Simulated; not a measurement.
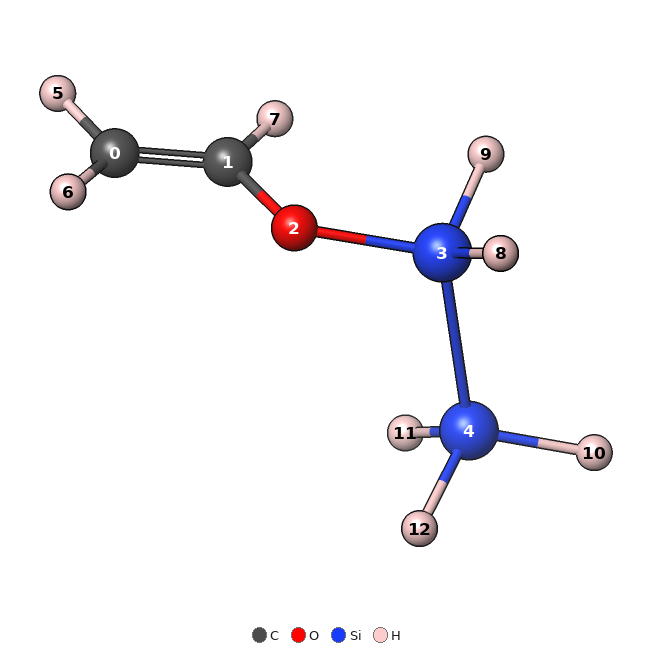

The picture shows the input geometry. Atoms are numbered from 0, in the order of the input.

Input:

```yaml
crystal:
  periodic: [false, false, false]
  atoms:
    - {symbol: C, position_ang: [-1.509200, 2.132200, 0.984400]}
    - {symbol: C, position_ang: [-0.950000, 1.380300, 0.090600]}
    - {symbol: O, position_ang: [0.292300, 0.926200, 0.297100]}
    - {symbol: Si, position_ang: [1.128100, -0.123200, -0.752700]}
    - {symbol: Si, position_ang: [0.823200, -2.319500, -0.028400]}
    - {symbol: H, position_ang: [-2.562600, 2.558500, 0.791200]}
    - {symbol: H, position_ang: [-1.034400, 2.480000, 1.893300]}
    - {symbol: H, position_ang: [-1.387200, 1.095900, -0.838000]}
    - {symbol: H, position_ang: [2.501100, 0.228600, -0.817100]}
    - {symbol: H, position_ang: [0.455300, 0.019200, -2.081500]}
    - {symbol: H, position_ang: [1.472500, -3.256100, -0.932800]}
    - {symbol: H, position_ang: [-0.597300, -2.683900, 0.092500]}
    - {symbol: H, position_ang: [1.388600, -2.472800, 1.316200]}
basis:
  gaussian: {orbitals: def2-SVP}
hamiltonian: {xc: pbe, dispersion: d4}
relax: {f_tol: 0.03, max_steps: 200}
```

Command:

```sh
dft run in.yaml --threads 4 --pin off --events-out ev --progress --plain --max-ram 10444MiB
```

Output (its end):

```
1315 factors; their error is unknown
mean field -19984.76147040 eV, -734.4264378795 hartree, gradient 1.6e-5 eV, S^2 0.000000; 1 other end points of the search recorded, 0 dependent functions left out
the calculation of the forces begins
reference -19984.76151163 eV, -734.4264393946 hartree; 28, 28 occupied and 90, 90 virtual orbitals, 1315 factors
Total energy: -19985.03889598 eV, -734.4366330813 hartree
Atom 0 at    -1.524079     2.065494     1.051221 Å, force    -0.011327     0.013757     0.021469 eV/Å
Atom 1 at    -0.923768     1.331057     0.099530 Å, force     0.019963    -0.014618    -0.018864 eV/Å
Atom 2 at     0.423213     1.110982     0.075527 Å, force    -0.023183     0.007407     0.007890 eV/Å
Atom 3 at     1.181035    -0.089097    -0.864049 Å, force     0.022741    -0.010681    -0.010363 eV/Å
Atom 4 at     0.722812    -2.230802     0.009714 Å, force    -0.015727     0.011895    -0.011223 eV/Å
Atom 5 at    -2.608426     2.235244     1.005513 Å, force     0.012508    -0.005129    -0.000621 eV/Å
Atom 6 at    -0.945869     2.509061     1.875929 Å, force    -0.006073    -0.005823    -0.017731 eV/Å
Atom 7 at    -1.501910     0.882271    -0.734321 Å, force     0.001661     0.008191     0.013093 eV/Å
Atom 8 at     2.643676     0.235683    -0.801987 Å, force    -0.000887     0.005416     0.000323 eV/Å
Atom 9 at     0.700136     0.008757    -2.293070 Å, force    -0.001390    -0.001091     0.006142 eV/Å
Atom 10 at     1.404978    -3.285517    -0.823324 Å, force    -0.003802     0.005157     0.006372 eV/Å
Atom 11 at    -0.762831    -2.477413    -0.015164 Å, force     0.007094    -0.010909     0.005886 eV/Å
Atom 12 at     1.211434    -2.330319     1.429280 Å, force    -0.001577    -0.003572    -0.002373 eV/Å
Dipole moment:    -0.019000    -0.164968    -0.151465 e Å
```

Run time: the run behind this (13 atoms in its input) needed 17 s of wall time on 4 threads of Arm Neoverse V1. The host was shared, and the program was a development build.
